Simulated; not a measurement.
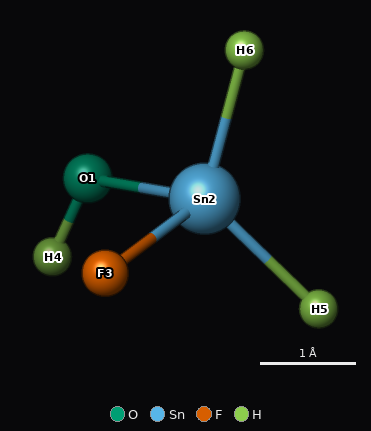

Figure 1. The starting structure (ball-and-stick view, seen at a tilt; atoms are numbered from 1 in the order of the input). Sticks mark near contacts. Bond lengths as drawn: F–Sn 1.92 Å, H–O 0.96 Å, H–Sn 1.69 to 1.70 Å and O–Sn 1.95 Å.

**Run report: SnH$_{3}$OF (charge +1), geometry relaxation**

SnH$_{3}$OF, charge +1, multiplicity 2, computed with wB97X-V/def2-SVP, UKS, core potentials def2-SVP.

The geometry comes from this level: PBE0-D4/def2-TZVP. Figures and captions count atoms from 1; the log counts them from 0 in places.

Output
```
The last accepted step is kept in runs//last_step.txt (removed where the run ends without a failure and the disk answers)
Functional definition: wB97X-V
  name "wB97X-V"
  parameter omega = 0.3/bohr
  parameter cx = 0.167
  parameter cx1 = 0.603
  parameter cx2 = 1.194
  parameter css0 = 0.556
  parameter css1 = -0.257
  parameter cos0 = 1.219
  parameter cos1 = -1.850
  parameter b = 6.0
  parameter c = 0.01
  exchange = spin_sum(e_x_unif_sr(omega)*poly(b97_u_x, 1 - cx, cx1, cx2)) + cx*exact_x_sr(omega) + exact_x_lr(omega)
  correlation = spin_sum(e_c_pw_same_spin*poly(b97_u_same, css0, css1))
      + integral(e_c_pw_opposite_spin*poly(b97_u_opposite, cos0, cos1)) + vv10(b, c)
813 factors; integrals over basis functions are off by at most 2.7e-4 eV
223 factors; integrals over basis functions are off by at most 5.6e-7 eV
mean field evaluation 1: about -10609.1617 eV, gradient 6.7e1 eV
mean field evaluation 2: about -10569.2703 eV, gradient 1.2e2 eV
mean field evaluation 4: about -10626.3014 eV, gradient 1.1e1 eV
mean field evaluation 8: about -10626.9891 eV, gradient 1.6e0 eV
mean field evaluation 16: about -10627.1669 eV, gradient 1.9e-1 eV
mean field evaluation 32: about -10627.1694 eV, gradient 5.2e-5 eV
mean field -10627.16943117 eV, -390.5412732412 hartree, gradient 2.0e-5 eV, S^2 0.761135; 4 other end points of the search recorded, 0 dependent functions left out
the calculation of the forces begins
reference -10627.16942946 eV, -390.5412731786 hartree; 21, 20 occupied and 48, 49 virtual orbitals, 813 factors
relax step   1: F+E_penalty+E_count = -10627.16943117 eV  Δ(F+E_penalty+E_count) = +0.000e0 eV  max|allowed force component| = 3.584e0 eV/Å  Δτ_max = 0.0000 Å  (107 SCF iters, accepted)
these checks for a lower state are left out or cut short: starts, cluster_reference, orbital_swaps, neighbouring_geometries, increment
813 factors; integrals over basis functions are off by at most 3.0e-4 eV
223 factors; integrals over basis functions are off by at most 6.7e-7 eV
mean field -10627.84762308 eV, -390.5661963342 hartree, gradient 2.8e-5 eV, S^2 0.754521; 0 other end points of the search recorded, 0 dependent functions left out
the calculation of the forces begins
reference -10627.84762134 eV, -390.5661962704 hartree; 21, 20 occupied and 48, 49 virtual orbitals, 813 factors
relax step   2: F+E_penalty+E_count = -10627.84762308 eV  Δ(F+E_penalty+E_count) = -6.782e-1 eV  max|allowed force component| = 2.129e0 eV/Å  Δτ_max = 0.1921 Å  (56 SCF iters, accepted)
these checks for a lower state are left out or cut short: starts, cluster_reference, orbital_swaps, neighbouring_geometries, increment
813 factors; integrals over basis functions are off by at most 3.5e-4 eV
223 factors; integrals over basis functions are off by at most 8.1e-7 eV
mean field evaluation 64: about -10627.9557 eV, gradient 2.2e-1 eV
mean field -10627.97185373 eV, -390.5707617265 hartree, gradient 2.2e-6 eV, S^2 0.753246; 0 other end points of the search recorded, 0 dependent functions left out
the calculation of the forces begins
reference -10627.97185198 eV, -390.5707616621 hartree; 21, 20 occupied and 48, 49 virtual orbitals, 813 factors
relax step   3: F+E_penalty+E_count = -10627.97185373 eV  Δ(F+E_penalty+E_count) = -1.242e-1 eV  max|allowed force component| = 2.498e0 eV/Å  Δτ_max = 0.1924 Å  (94 SCF iters, accepted)
these checks for a lower state are left out or cut short: starts, cluster_reference, orbital_swaps, neighbouring_geometries, increment
813 factors; integrals over basis functions are off by at most 3.3e-4 eV
223 factors; integrals over basis functions are off by at most 7.7e-7 eV
mean field -10628.11040125 eV, -390.5758532538 hartree, gradient 8.6e-7 eV, S^2 0.752939; 0 other end points of the search recorded, 0 dependent functions left out
the calculation of the forces begins
reference -10628.11039950 eV, -390.5758531897 hartree; 21, 20 occupied and 48, 49 virtual orbitals, 813 factors
relax step   4: F+E_penalty+E_count = -10628.11040125 eV  Δ(F+E_penalty+E_count) = -1.385e-1 eV  max|allowed force component| = 1.227e0 eV/Å  Δτ_max = 0.1984 Å  (81 SCF iters, accepted)
these checks for a lower state are left out or cut short: starts, cluster_reference, orbital_swaps, neighbouring_geometries, increment
813 factors; integrals over basis functions are off by at most 3.4e-4 eV
223 factors; integrals over basis functions are off by at most 7.7e-7 eV
mean field evaluation 96: about -10628.1430 eV, gradient 2.5e-5 eV
mean field -10628.14296545 eV, -390.5770499661 hartree, gradient 2.6e-5 eV, S^2 0.752898; 0 other end points of the search recorded, 0 dependent functions left out
the calculation of the forces begins
reference -10628.14296370 eV, -390.5770499020 hartree; 21, 20 occupied and 48, 49 virtual orbitals, 813 factors
relax step   5: F+E_penalty+E_count = -10628.14296545 eV  Δ(F+E_penalty+E_count) = -3.256e-2 eV  max|allowed force component| = 4.118e-1 eV/Å  Δτ_max = 0.0735 Å  (50 SCF iters, accepted)
these checks for a lower state are left out or cut short: starts, cluster_reference, orbital_swaps, neighbouring_geometries, increment
813 factors; integrals over basis functions are off by at most 3.4e-4 eV
223 factors; integrals over basis functions are off by at most 7.9e-7 eV
mean field -10628.14900988 eV, -390.5772720949 hartree, gradient 1.1e-5 eV, S^2 0.752868; 0 other end points of the search recorded, 0 dependent functions left out
the calculation of the forces begins
reference -10628.14900813 eV, -390.5772720308 hartree; 21, 20 occupied and 48, 49 virtual orbitals, 813 factors
relax step   6: F+E_penalty+E_count = -10628.14900988 eV  Δ(F+E_penalty+E_count) = -6.044e-3 eV  max|allowed force component| = 3.685e-2 eV/Å  Δτ_max = 0.0403 Å  (52 SCF iters, accepted)
these checks for a lower state are left out or cut short: starts, cluster_reference, orbital_swaps, neighbouring_geometries, increment
813 factors; integrals over basis functions are off by at most 3.4e-4 eV
223 factors; integrals over basis functions are off by at most 7.9e-7 eV
mean field -10628.14959371 eV, -390.5772935502 hartree, gradient 1.6e-5 eV, S^2 0.752873; 0 other end points of the search recorded, 0 dependent functions left out
the calculation of the forces begins
reference -10628.14959196 eV, -390.5772934861 hartree; 21, 20 occupied and 48, 49 virtual orbitals, 813 factors
relax step   7: F+E_penalty+E_count = -10628.14959371 eV  Δ(F+E_penalty+E_count) = -5.838e-4 eV  max|allowed force component| = 3.297e-2 eV/Å  Δτ_max = 0.0228 Å  (51 SCF iters, accepted)
these checks for a lower state are left out or cut short: starts, cluster_reference, orbital_swaps, neighbouring_geometries, increment
813 factors; integrals over basis functions are off by at most 3.4e-4 eV
223 factors; integrals over basis functions are off by at most 7.8e-7 eV
mean field -10628.14976701 eV, -390.5772999190 hartree, gradient 1.9e-5 eV, S^2 0.752876; 0 other end points of the search recorded, 0 dependent functions left out
the calculation of the forces begins
reference -10628.14976527 eV, -390.5772998550 hartree; 21, 20 occupied and 48, 49 virtual orbitals, 813 factors
relax step   8: F+E_penalty+E_count = -10628.14976701 eV  Δ(F+E_penalty+E_count) = -1.733e-4 eV  max|allowed force component| = 9.903e-3 eV/Å  Δτ_max = 0.0251 Å  (49 SCF iters, accepted)
813 factors; integrals over basis functions are off by at most 3.4e-4 eV
223 factors; integrals over basis functions are off by at most 7.8e-7 eV
mean field evaluation 128: about -10628.1328 eV, gradient 3.0e-1 eV
```

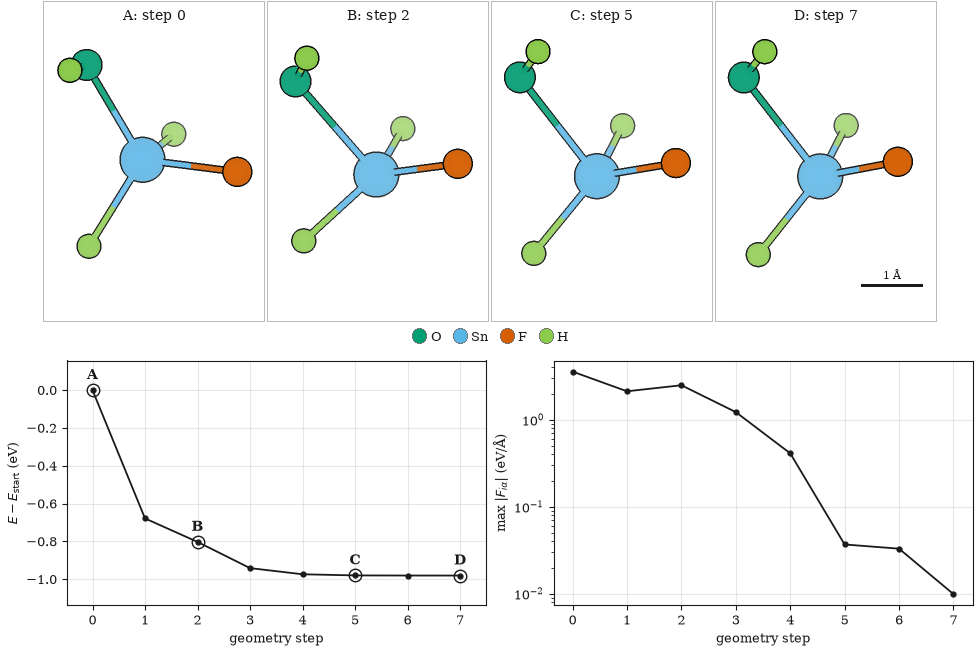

Figure 2. Frames of the relaxation (ball-and-stick view, seen at a tilt) above the curves, on which the letters mark them (the first geometry is step 0 here and step 1 in the log).

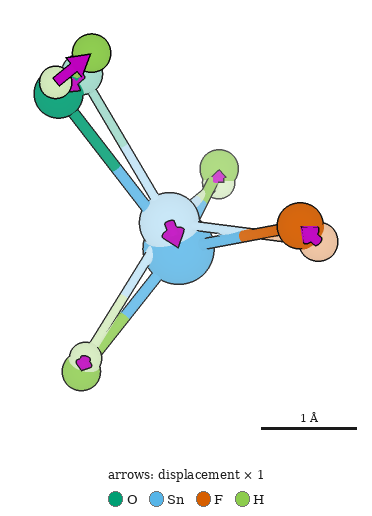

Figure 3. Start (faint) and end (solid) with the displacements as pink arrows, at true length (ball-and-stick view, seen at a tilt). The two geometries are laid on each other by the best rigid fit. The largest move after the best rigid fit is that of H4, 0.49 Å. By element the largest moves are H 0.49 Å, O 0.33 Å, Sn 0.33 Å, F 0.29 Å. Among the contacts that change: O1–Sn2 1.948 → 2.274 Å, O1–H4 0.960 → 0.993 Å, Sn2–H5 1.701 → 1.679 Å, Sn2–F3 1.922 → 1.904 Å. Among the angles that change: O1–Sn2–F3 105.3° → 88.7°, O1–Sn2–H5 111.8° → 97.7°, H5–Sn2–H6 120.8° → 134.4°. The energy falls by 0.980 eV in 7 geometry steps. Largest force component: 3.6 eV/Å at the start, 0.0099 eV/Å at the end. (Atoms are counted from 1 in the order of the input.)

```
mean field -10628.14976701 eV, -390.5772999190 hartree, gradient 1.9e-5 eV, S^2 0.752876; 3 other end points of the search recorded, 0 dependent functions left out
the calculation of the forces begins
reference -10628.14976527 eV, -390.5772998550 hartree; 21, 20 occupied and 48, 49 virtual orbitals, 813 factors
Total energy: -10628.14976527 eV, -390.5772998550 hartree
Atom 0 at    -1.351101    -0.142944    -0.694563 Å, force    -0.007201     0.002882    -0.005910 eV/Å
Atom 1 at     0.562940     0.420633     0.396443 Å, force    -0.004521    -0.003907    -0.009903 eV/Å
Atom 2 at     1.192693    -1.354496     0.117599 Å, force     0.004499     0.002428     0.003532 eV/Å
Atom 3 at    -1.429635    -1.072004    -1.035410 Å, force     0.002171    -0.000280     0.001360 eV/Å
Atom 4 at     1.173806     1.479458    -0.754949 Å, force     0.001576    -0.001701     0.002717 eV/Å
Atom 5 at    -0.106703     0.605255     1.924780 Å, force     0.003477     0.000579     0.008205 eV/Å
Dipole moment:    -0.496956     0.338594    -0.126532 e Å
```

Trajectory as extended XYZ (Å, eV, eV/Å), 8 frames, from step=1 to step=8
```
6
Properties=species:S:1:pos:R:3:forces:R:3 step=1 energy=-10627.16943
O    -1.4144   -0.3330   -0.4250   -2.1516   0.1032  -0.4579
Sn    0.3023    0.2559    0.2837    3.5838   0.6795   2.7175
F     1.4091   -1.3151    0.3021   -0.4434   0.1778  -0.3319
H    -1.3686   -0.6857   -1.3167   -0.4457  -1.0750  -1.3257
H     1.0961    1.3171   -0.7821   -0.3475   0.1345  -0.4815
H     0.0175    0.6967    1.8919   -0.1955  -0.0200  -0.1205
6
Properties=species:S:1:pos:R:3:forces:R:3 step=2 energy=-10627.84762
O    -1.3890   -0.1689   -0.5217   -0.8030  -1.4681  -2.1038
Sn    0.4232    0.2904    0.4147    2.1295   0.5236   0.2621
F     1.3787   -1.3702    0.2439   -0.5280   0.4038   0.0046
H    -1.3677   -0.8437   -1.3108   -0.2351   1.0329   1.3647
H     1.0137    1.3340   -0.8514   -0.4304  -0.3918   0.4073
H    -0.0168    0.6942    1.9792   -0.1329  -0.1004   0.0651
6
Properties=species:S:1:pos:R:3:forces:R:3 step=3 energy=-10627.97185
O    -1.3058   -0.0742   -0.6670   -0.5288  -2.4984  -1.4928
Sn    0.5696    0.3759    0.4565    0.0831  -0.3275   0.0297
F     1.2799   -1.3939    0.2280   -0.1918   0.4909   0.0623
H    -1.4123   -0.9810   -1.2291    0.2841   2.3373   1.4771
H     0.9410    1.3706   -0.8515    0.2233   0.0462   0.1112
H    -0.0304    0.6385    2.0170    0.1301  -0.0486  -0.1874
6
Properties=species:S:1:pos:R:3:forces:R:3 step=4 energy=-10628.11040
O    -1.3551   -0.1599   -0.6865   -0.1076  -0.5824  -0.3018
Sn    0.5652    0.3669    0.4188   -0.3402   1.2273   0.1416
F     1.2619   -1.3519    0.1881    0.3418  -0.9420  -0.1298
H    -1.4897   -1.0319   -1.1744    0.1373   0.5917   0.3734
H     1.0982    1.4555   -0.7653   -0.0412  -0.1660   0.0996
H    -0.0385    0.6572    1.9731    0.0099  -0.1286  -0.1830
6
Properties=species:S:1:pos:R:3:forces:R:3 step=5 energy=-10628.14296
O    -1.3457   -0.1384   -0.6900   -0.0781  -0.2381  -0.1064
Sn    0.5641    0.3906    0.4078   -0.0505   0.4118   0.0481
F     1.2489   -1.3577    0.1684    0.0776  -0.2607  -0.0486
H    -1.4646   -1.0375   -1.1055    0.0412   0.2047   0.1113
H     1.1182    1.4585   -0.7739   -0.0006  -0.0737   0.0620
H    -0.0790    0.6204    1.9471    0.0103  -0.0440  -0.0664
6
Properties=species:S:1:pos:R:3:forces:R:3 step=6 energy=-10628.14901
O    -1.3524   -0.1430   -0.6881   -0.0030   0.0340   0.0101
Sn    0.5662    0.4122    0.4018   -0.0098  -0.0054  -0.0004
F     1.2267   -1.3546    0.1447   -0.0114   0.0132  -0.0048
H    -1.4522   -1.0526   -1.0702    0.0091  -0.0369  -0.0014
H     1.1522    1.4671   -0.7664    0.0096  -0.0011   0.0058
H    -0.0985    0.6068    1.9321    0.0054  -0.0038  -0.0094
6
Properties=species:S:1:pos:R:3:forces:R:3 step=7 energy=-10628.14959
O    -1.3538   -0.1424   -0.6912    0.0015   0.0300   0.0070
Sn    0.5632    0.4171    0.3980    0.0083  -0.0189  -0.0004
F     1.2129   -1.3529    0.1324   -0.0118   0.0136  -0.0026
H    -1.4425   -1.0620   -1.0519    0.0018  -0.0330  -0.0063
H     1.1655    1.4722   -0.7608    0.0016   0.0054  -0.0010
H    -0.1034    0.6038    1.9275   -0.0015   0.0029   0.0032
6
Properties=species:S:1:pos:R:3:forces:R:3 step=8 energy=-10628.14977
O    -1.3511   -0.1429   -0.6946   -0.0072   0.0029  -0.0059
Sn    0.5629    0.4206    0.3964   -0.0045  -0.0039  -0.0099
F     1.1927   -1.3545    0.1176    0.0045   0.0024   0.0035
H    -1.4296   -1.0720   -1.0354    0.0022  -0.0003   0.0014
H     1.1738    1.4795   -0.7549    0.0016  -0.0017   0.0027
H    -0.1067    0.6053    1.9248    0.0035   0.0006   0.0082
```

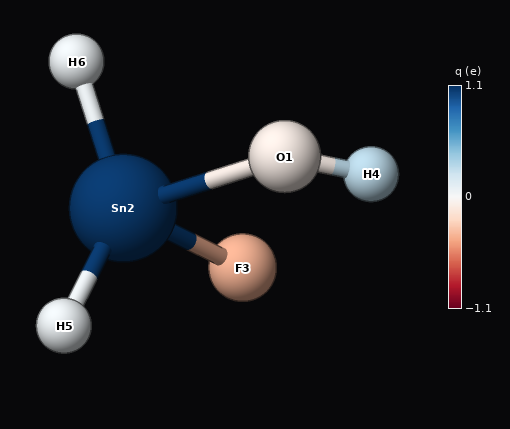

Figure 4. Mulliken charges, as the colour of each atom (ball-and-stick view, seen at a tilt; atoms are numbered from 1 in the order of the input). By element: O −0.07, Sn +1.05, F −0.38 and H +0.05 to +0.29 e.

This output came from the following input.

Input file
```yaml
crystal:
  periodic: [false, false, false]
  atoms:
    - {symbol: O, position_ang: [-1.414400, -0.333000, -0.425000]}
    - {symbol: Sn, position_ang: [0.302300, 0.255900, 0.283700]}
    - {symbol: F, position_ang: [1.409100, -1.315100, 0.302100]}
    - {symbol: H, position_ang: [-1.368600, -0.685700, -1.316700]}
    - {symbol: H, position_ang: [1.096100, 1.317100, -0.782100]}
    - {symbol: H, position_ang: [0.017500, 0.696700, 1.891900]}
basis:
  gaussian: {orbitals: def2-SVP}
total_charge: 1
magnetization: {spin_polarized: true, initial_magnetization: 1}
hamiltonian: {xc: {name: wB97X-V}}
relax: {}
```

Launched with:
```bash
dft run run.yaml --threads 1 --pin off --max-ram 3480MiB --events-out events.jsonl --progress --plain --runs-dir runs
```

Results in brief

- outcome: converged
- total energy: −390.577300 hartree
- basis functions: 69
- largest force: 0.012 eV/Å
- ⟨S²⟩: 0.753
- SCF solution under orbital rotations: stable
- hardware: 1 thread of Intel Xeon (Sapphire Rapids), 32 GiB of memory available, shared host
- wall time: 98 s
- peak memory: 0.31 GiB
